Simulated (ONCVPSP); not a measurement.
# Gadolinium: generating and testing an ONCV potential

Aim: build the potential from the settings below, then test how well it stands in for the atom: other configurations, scattering, ghost states and the plane-wave cutoff that it needs.

Method: ONCVPSP 4.0.1.1 (patched build), PBE, scalar-relativistic.

### Step 1. The design

The settings as typed:

- element: gadolinium (Gd, Z = 64)
- type: optimised norm-conserving Vanderbilt (ONCV)
- frozen core: [Kr]
- valence charge: 28
- reference configuration: 4d10 4f6.5 5s2 5p6 5d1.5 6s2
- partial waves: 5s+6s: rc 2.10 bohr, ncon 5, nbas 9, qcut 5.9 1/bohr, 2 projectors; 5p: rc 2.05 bohr, ncon 4, nbas 7, qcut 7.1 1/bohr, 2 projectors, debl 3.3 Ha; 4d+5d: rc 0.85 bohr, ncon 4, nbas 9, qcut 17.5 1/bohr, 2 projectors; 4f: rc 1.40 bohr, ncon 4, nbas 8, qcut 13 1/bohr, 2 projectors, debl 2 Ha
- local potential: polynomial inside 0.85 bohr (lpopt 5, dvloc0 -1 Ha)
- core correction: not asked for

The nodes and maxima of the atom's own shells, from an earlier all-electron run, set the scale for the radii.

All-electron outer shells of the reference configuration (PBE, scalar-relativistic, ld1.x):

```tsv
shell	level (eV)	outermost node (bohr)	outermost maximum (bohr)
4p	-280.32	0.29	0.54
4d	-151.48	0.27	0.56
5s	-51.54	0.65	1.20
5p	-28.68	0.70	1.34
4f	-11.89	–	0.56
6s	-4.28	1.59	3.33
5d	-3.06	0.79	1.90
6p	-1.36	1.90	4.44
```

### Step 2. Generating the potential

File Gd.dat:

```
# ATOM AND REFERENCE CONFIGURATION
# atsym  z   nc   nv     iexc    psfile
  Gd 64.00    8    6        4      upf
#
#   n    l    f
    1    0    2.00
    2    0    2.00
    2    1    6.00
    3    0    2.00
    3    1    6.00
    3    2   10.00
    4    0    2.00
    4    1    6.00
    4    2   10.00
    4    3    6.50
    5    0    2.00
    5    1    6.00
    5    2    1.50
    6    0    2.00
#
# PSEUDOPOTENTIAL AND OPTIMIZATION
# lmax
    3
#
#   l,   rc,      ep,       ncon, nbas, qcut
    0    2.10    0.00    5    9    5.90
    1    2.05    0.00    4    7    7.10
    2    0.85    0.00    4    9   17.50
    3    1.40    0.00    4    8   13.00
#
# LOCAL POTENTIAL
# lloc, lpopt,  rc(5),   dvloc0
    4    5    0.85   -1.00
#
# VANDERBILT-KLEINMAN-BYLANDER PROJECTORs
# l, nproj, debl
    0    2    1.80
    1    2    3.30
    2    2    2.40
    3    2    2.00
#
# MODEL CORE CHARGE
# icmod, fcfact, rcfact
    0    0.00    0.00
#
# LOG DERIVATIVE ANALYSIS
# epsh1, epsh2, depsh
   -7.00    5.00    0.04
#
# OUTPUT GRID
# rlmax, drl
    6.00    0.01
#
# TEST CONFIGURATIONS
# ncnf
    4
# nvcnf
#   n    l    f
    6
    4    2   10.00
    4    3    7.00
    5    0    2.00
    5    1    6.00
    5    2    1.00
    6    0    2.00
#
    6
    4    2   10.00
    4    3    7.00
    5    0    2.00
    5    1    6.00
    5    2    1.00
    6    0    1.00
#
    6
    4    2   10.00
    4    3    7.00
    5    0    2.00
    5    1    6.00
    5    2    1.00
    6    0    0.00
#
    7
    4    2   10.00
    4    3    7.00
    5    0    2.00
    5    1    6.00
    5    2    1.00
    6    0    0.00
    6    1    1.00
#
```

On the command line:

```sh
$ oncvpsp.x < Gd.dat > Gd.out
```

The output, Gd.out (without the consistency checks and plot data):

```text
ONCVPSP  (Optimized Norm-Conservinng Vanderbilt PSeudopotential)
scalar-relativistic version 4.0.1.1, modified

#   n    l    f        energy (Ha)
    1    0    2.00    -1.8414524E+03
    2    0    2.00    -3.0416655E+02
    2    1    6.00    -2.7067012E+02
    3    0    2.00    -6.7559584E+01
    3    1    6.00    -5.7184684E+01
    3    2   10.00    -4.3495423E+01
    4    0    2.00    -1.3724459E+01
    4    1    6.00    -1.0301414E+01
    4    2   10.00    -5.5666507E+00
    4    3    6.50    -4.3691580E-01
    5    0    2.00    -1.8940137E+00
    5    1    6.00    -1.0538025E+00
    5    2    1.50    -1.1239168E-01
    6    0    2.00    -1.5736199E-01

Reference configufation results
  iterations    30
  all-electron total energy (Ha)   -1.12709814D+04

Begin loop to  construct optimized pseudo wave functions
and semi-local pseudopoentials for all angular momenta

Calculating optimized projector #   1

 for l=   0

    Fraction of norm inside rc  0.946806
    Optimizing pswf for qcut=   5.90 a_B^-1,  ecut=  17.40 Ha
    Residual kinetic energy error=  3.22D-05 Ha

    Energy error per electron        Cutoff
         Ha          eV             Ha
         0.01000     0.27211       10.60
         0.00100     0.02721       13.61
         0.00010     0.00272       16.30
         0.00001     0.00027       35.74

Calculating optimized projector #   2

 for l=   0

    Fraction of norm inside rc  0.059651
    Optimizing pswf for qcut=   5.90 a_B^-1,  ecut=  17.40 Ha
    Residual kinetic energy error=  1.36D-05 Ha

    Energy error per electron        Cutoff
         Ha          eV             Ha
         0.01000     0.27211        8.05
         0.00100     0.02721       12.25
         0.00010     0.00272       15.20
         0.00001     0.00027       17.93

   Wellstate for l =  1  n =  7
     eigenvalue =   2.2462
     asymptotic potential =   2.7462
     half-point radius =  3.4157

Calculating optimized projector #   1

 for l=   1

    Fraction of norm inside rc  0.839666
    Optimizing pswf for qcut=   7.10 a_B^-1,  ecut=  25.23 Ha
    Residual kinetic energy error=  2.33D-07 Ha

    Energy error per electron        Cutoff
         Ha          eV             Ha
         0.01000     0.27211        8.61
         0.00100     0.02721       15.26
         0.00010     0.00272       18.69
         0.00001     0.00027       21.52

Calculating optimized projector #   2

 for l=   1

    Fraction of norm inside rc  0.158177
    Optimizing pswf for qcut=   7.10 a_B^-1,  ecut=  25.23 Ha
    Residual kinetic energy error=  6.10D-06 Ha

    Energy error per electron        Cutoff
         Ha          eV             Ha
         0.01000     0.27211       12.11
         0.00100     0.02721       18.37
         0.00010     0.00272       21.97
         0.00001     0.00027       24.75

Calculating optimized projector #   1

 for l=   2

    Fraction of norm inside rc  0.829767
    Optimizing pswf for qcut=  17.51 a_B^-1,  ecut= 153.28 Ha
    Residual kinetic energy error=  7.56D-07 Ha

    Energy error per electron        Cutoff
         Ha          eV             Ha
         0.01000     0.27211       91.45
         0.00100     0.02721      110.35
         0.00010     0.00272      126.64
         0.00001     0.00027      139.93

Calculating optimized projector #   2

 for l=   2

    Fraction of norm inside rc  0.024302
    Optimizing pswf for qcut=  17.51 a_B^-1,  ecut= 153.28 Ha
    Residual kinetic energy error=  1.30D-07 Ha

    Energy error per electron        Cutoff
         Ha          eV             Ha
         0.01000     0.27211       67.75
         0.00100     0.02721       91.89
         0.00010     0.00272      111.86
         0.00001     0.00027      128.82

   Wellstate for l =  3  n =  6
     eigenvalue =   1.5631
     asymptotic potential =   2.0631
     half-point radius =  4.3531

Calculating optimized projector #   1

 for l=   3

    Fraction of norm inside rc  0.896103
    Optimizing pswf for qcut=  13.00 a_B^-1,  ecut=  84.55 Ha
    Residual kinetic energy error=  2.45D-06 Ha

    Energy error per electron        Cutoff
         Ha          eV             Ha
         0.01000     0.27211       60.77
         0.00100     0.02721       69.23
         0.00010     0.00272       75.62
         0.00001     0.00027       81.22

Calculating optimized projector #   2

 for l=   3

    Fraction of norm inside rc  0.054569
    Optimizing pswf for qcut=  13.00 a_B^-1,  ecut=  84.55 Ha
    Residual kinetic energy error=  4.19D-06 Ha

    Energy error per electron        Cutoff
         Ha          eV             Ha
         0.01000     0.27211       56.19
         0.00100     0.02721       67.21
         0.00010     0.00272       75.32
         0.00001     0.00027       82.09

Construct Vanderbilt / Kleinmman-Bylander projectors

B matrix Hermiticity error, ll=   0
   1   2    1.5022E-04

  Orthonormal projector coefficients  1.9096E+01  1.2767E+00

B matrix Hermiticity error, ll=   1
   1   2   -3.8585E-04

  Orthonormal projector coefficients  1.5306E+01  1.2410E+00

B matrix Hermiticity error, ll=   2
   1   2    1.2374E-03

  Orthonormal projector coefficients -3.7618E+00 -1.4231E+00

B matrix Hermiticity error, ll=   3
   1   2   -3.1540E-04

  Orthonormal projector coefficients -8.9736E+00 -5.0021E+00

Pseudoatom total energy -376.034003

Diagnostic tests using Vanderbilt-Kleinman-Bylander pseudopotentials
  1 or more projectors used as specified by nproj input data

   l    rcore       rmatch      e in        delta e   norm test  slope test

   0   2.1016952   2.1655072  -1.8940137   0.0000012   1.0001396   1.0001335
   0   2.1016952   2.1655072  -0.1573620   0.0000018   1.0000281   1.0000228

   1   2.0520022   2.1143054  -1.0538025   0.0000090   1.0004002   1.0004172
   1   2.0520022   2.1143054   2.2461975   0.0000530   1.0001782   1.0001782

   2   0.8516765   0.8775352  -5.5666507  -0.0052294   1.0007961   1.0000177
   2   0.8516765   0.8775352  -0.1123917  -0.0001741   0.9964181   0.9996973

   3   1.4076835   1.4504238  -0.4369158  -0.0000027   1.0002738   1.0002788
   3   1.4076835   1.4504238   1.5630842   0.0000717   1.0003761   1.0003761

 Testing for bound ghosts
   n   l    E NL Schr. Eq   E Basis Diag.   E Cutoff

       0                      -13.884008     79.44  WARNING - GHOST(-)
   1   0       -1.894012       -1.894011     79.44
   2   0       -0.157360       -0.125088     79.44

       1                       -1.294940     53.04  WARNING - GHOST(-)
   2   1       -1.053793       -1.053777     53.04

   3   2       -5.571880       -5.571788    612.48
   4   2       -0.112566        0.491554    612.48

   4   3       -0.436918       -0.436443    196.50

 Testing for highly-localized positive-energy ghosts
       l    <radius>/rc     E Basis Diag.   E Cutoff

Test configuration 0

   n   l     f        eae           eps        diff
   1   0  2.0000-1841.45236423
   2   0  2.0000 -304.16655034
   2   1  6.0000 -270.67011854
   3   0  2.0000  -67.55958393
   3   1  6.0000  -57.18468415
   3   2 10.0000  -43.49542316
   4   0  2.0000  -13.72445933
   4   1  6.0000  -10.30141413
   4   2 10.0000   -5.56665074   -5.57188017   -5.23D-03
   4   3  6.5000   -0.43691580   -0.43691849   -2.69D-06
   5   0  2.0000   -1.89401368   -1.89401244    1.23D-06
   5   1  6.0000   -1.05380252   -1.05379349    9.03D-06
   5   2  1.5000   -0.11239168   -0.11256579   -1.74D-04
   6   0  2.0000   -0.15736199   -0.15736015    1.84D-06

    Total energies and differences
      AE_ref= -1.12709814D+04  AE_tst= -1.12709814D+04  dif=  0.00D+00
      PS_ref= -3.76034003D+02  PS_tst= -3.76034003D+02  dif=  1.08D-12
      PSP excitation error= -1.08D-12

Test configuration 1

   n   l     f        eae           eps        diff
   1   0  2.0000-1841.32329295
   2   0  2.0000 -304.02607810
   2   1  6.0000 -270.53147182
   3   0  2.0000  -67.40048395
   3   1  6.0000  -57.02597185
   3   2 10.0000  -43.33848399
   4   0  2.0000  -13.57659179
   4   1  6.0000  -10.15724169
   4   2 10.0000   -5.42852876   -5.43058001   -2.05D-03
   4   3  7.0000   -0.31960196   -0.32614092   -6.54D-03
   5   0  2.0000   -1.82793988   -1.82571096    2.23D-03
   5   1  6.0000   -1.00195343   -1.00213102   -1.78D-04
   5   2  1.0000   -0.09308578   -0.09328691   -2.01D-04
   6   0  2.0000   -0.15162985   -0.15152230    1.08D-04

    Total energies and differences
      AE_ref= -1.12709814D+04  AE_tst= -1.12711197D+04  dif= -1.38D-01
      PS_ref= -3.76034003D+02  PS_tst= -3.76173380D+02  dif= -1.39D-01
      PSP excitation error=  1.06D-03

Test configuration 2

   n   l     f        eae           eps        diff
   1   0  2.0000-1841.55764028
   2   0  2.0000 -304.25927841
   2   1  6.0000 -270.76474124
   3   0  2.0000  -67.63334664
   3   1  6.0000  -57.25884306
   3   2 10.0000  -43.57134549
   4   0  2.0000  -13.80953925
   4   1  6.0000  -10.39020297
   4   2 10.0000   -5.66145858   -5.66407132   -2.61D-03
   4   3  7.0000   -0.55235424   -0.55922543   -6.87D-03
   5   0  2.0000   -2.06090639   -2.05869814    2.21D-03
   5   1  6.0000   -1.23463532   -1.23472567   -9.03D-05
   5   2  1.0000   -0.30882791   -0.30894621   -1.18D-04
   6   0  1.0000   -0.34088189   -0.34068396    1.98D-04

    Total energies and differences
      AE_ref= -1.12709814D+04  AE_tst= -1.12708755D+04  dif=  1.06D-01
      PS_ref= -3.76034003D+02  PS_tst= -3.75929250D+02  dif=  1.05D-01
      PSP excitation error=  1.15D-03

Test configuration 3

   n   l     f        eae           eps        diff
   1   0  2.0000-1841.83372001
   2   0  2.0000 -304.53364645
   2   1  6.0000 -271.03922720
   3   0  2.0000  -67.90680933
   3   1  6.0000  -57.53232382
   3   2 10.0000  -43.84486862
   4   0  2.0000  -14.08317225
   4   1  6.0000  -10.66389317
   4   2 10.0000   -5.93516214   -5.93855000   -3.39D-03
   4   3  7.0000   -0.82556784   -0.83301578   -7.45D-03
   5   0  2.0000   -2.33421192   -2.33204882    2.16D-03
   5   1  6.0000   -1.50610298   -1.50610908   -6.09D-06
   5   2  1.0000   -0.55777293   -0.55778919   -1.63D-05

    Total energies and differences
      AE_ref= -1.12709814D+04  AE_tst= -1.12704308D+04  dif=  5.51D-01
      PS_ref= -3.76034003D+02  PS_tst= -3.75484715D+02  dif=  5.49D-01
      PSP excitation error=  1.28D-03

Test configuration 4

   n   l     f        eae           eps        diff
   1   0  2.0000-1841.60392449
   2   0  2.0000 -304.30514824
   2   1  6.0000 -270.81059340
   3   0  2.0000  -67.67906872
   3   1  6.0000  -57.30456416
   3   2 10.0000  -43.61708418
   4   0  2.0000  -13.85546427
   4   1  6.0000  -10.43614836
   4   2 10.0000   -5.70741388   -5.71122696   -3.81D-03
   4   3  7.0000   -0.59820078   -0.60558906   -7.39D-03
   5   0  2.0000   -2.10722856   -2.10498727    2.24D-03
   5   1  6.0000   -1.27999288   -1.27995129    4.16D-05
   5   2  1.0000   -0.34464459   -0.34471145   -6.69D-05
   6   1  1.0000   -0.23408176   -0.23403007    5.17D-05

    Total energies and differences
      AE_ref= -1.12709814D+04  AE_tst= -1.12707441D+04  dif=  2.37D-01
      PS_ref= -3.76034003D+02  PS_tst= -3.75797989D+02  dif=  2.36D-01
      PSP excitation error=  1.29D-03
```

Wall time 9 s (1 thread of Neoverse-N1, shared host).

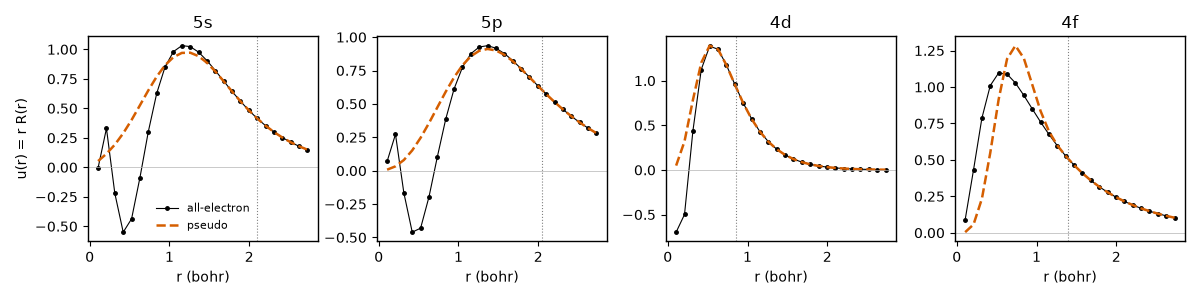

All-electron and pseudo partial waves (5s, 5p, 4d, 4f), with the matching radii dotted. The curves join 26 sampled radii, too few to resolve the innermost nodes.

### Step 3. Transferability, from the output's test configurations

Energies count from the reference configuration 4d10 4f6.5 5s2 5p6 5d1.5 6s2; the error is all-electron less pseudo.

```tsv
valence configuration	charge	ΔE all-electron (eV)	error AE − PS (meV)
4d10 4f7 5s2 5p6 5d1 6s2	0	-3.764	+29
4d10 4f7 5s2 5p6 5d1 6s1	+1	2.882	+31
4d10 4f7 5s2 5p6 5d1 6s0	+2	14.982	+35
4d10 4f7 5s2 5p6 5d1 6s0 6p1	+1	6.457	+35
```

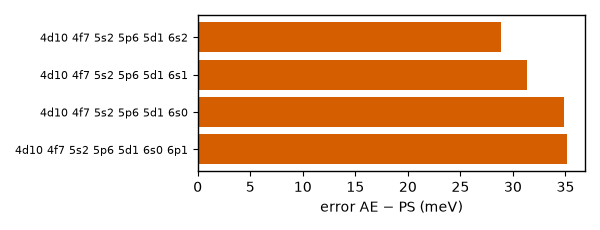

Error of the potential in each test configuration.

### Step 4. Scattering by logarithmic derivatives

Taken from the files of the generation run. The phase is arctan(r·R′/R) of the radial function R, unwrapped, with energies in Ha. A pole is an energy at which the radial function vanishes at the test radius. The pseudo phase is shifted by a multiple of π to meet the all-electron one at the reference energy. Levels narrower than the energy grid can be missing from the poles. The last column is the largest difference on the grid between −0.5 and +0.5 Ha.

| channel | radius (bohr) | reference (Ha) | poles AE | poles PS | window around the reference with phases within 0.05 rad (Ha) | largest difference near zero (rad) |
| --- | --- | --- | --- | --- | --- | --- |
| s | 2.13 | -0.16 | -1.61, 4.25 | -1.61, 4.15 | the whole range | 0.000 |
| p | 2.08 | -1.05 | -0.44 | -1.31, -0.44 | above -1.3 | 0.000 |
| d | 0.86 | -0.11 | -2.16 | -2.17 | the whole range | 0.001 |
| f | 1.42 | -0.44 | 0.01 | 0.01 | the whole range | 0.000 |

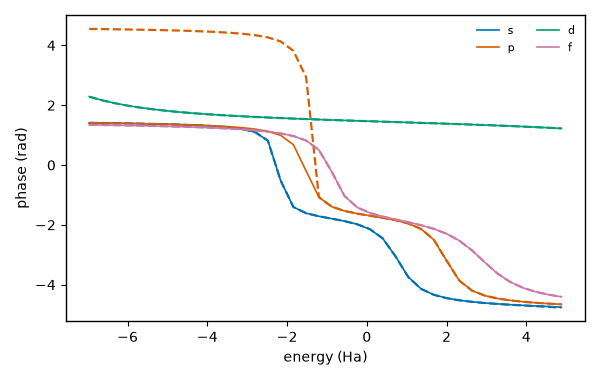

Phases by channel: all-electron solid, pseudo dashed.

### Step 5. Convergence and ghost test

From the same output: the cutoffs (Ha) at which the residual kinetic energy of the hardest occupied pseudo-wave falls to 1 and 0.1 mHa per electron are 110 Ha and 127 Ha.

The program's own ghost test: GHOST(-) flagged for s at -377.8 eV, p at -35.2 eV; no localised positive-energy state flagged.

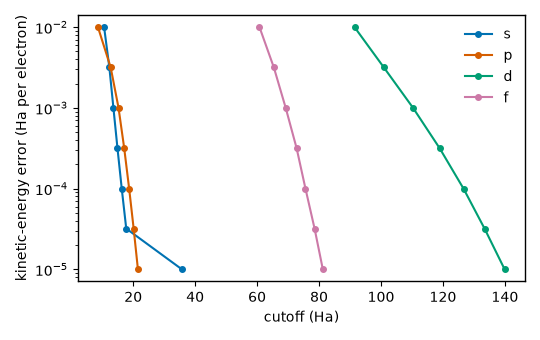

Convergence profile of the first projector's wave in each channel.

### Step 6. Results

| quantity | value |
| --- | --- |
| cutoffs for 1 and 0.1 mHa per electron, occupied waves | 110 Ha and 127 Ha |
| bound ghosts | s at -377.80 eV, p at -35.24 eV |
| GHOST(+) flags | none at low energy |
| largest miss of a reference level | 142 meV (4d) |
| largest test error (AE − PS) | +35 meV, for 4d10 4f7 5s2 5p6 5d1 6s0 6p1 |
| largest phase difference near zero energy, channels read | 0.001 rad |

**Reading.** A bound ghost (s, p) makes it unfit for use: electrons can fall into a state that the atom doesn't have. Close by lies the frozen 4s level (-373.5 eV). Already in the reference configuration the 4d level is off by 142 meV. By total energies transferability is fair: the largest error is 35 meV on 6.5 eV, for 4d10 4f7 5s2 5p6 5d1 6s0 6p1. The potential is very hard: the looser tolerance needs 110 Ha. At the looser tolerance the 4d wave is the slowest; 5d needs 92 Ha. Near zero energy the phases of the channels with partial waves agree within 0.001 rad. The pseudo curves have a pole with no partner nearby in the atom's: p at -1.31 Ha. These are tests on the free atom; a crystal test is still owed.
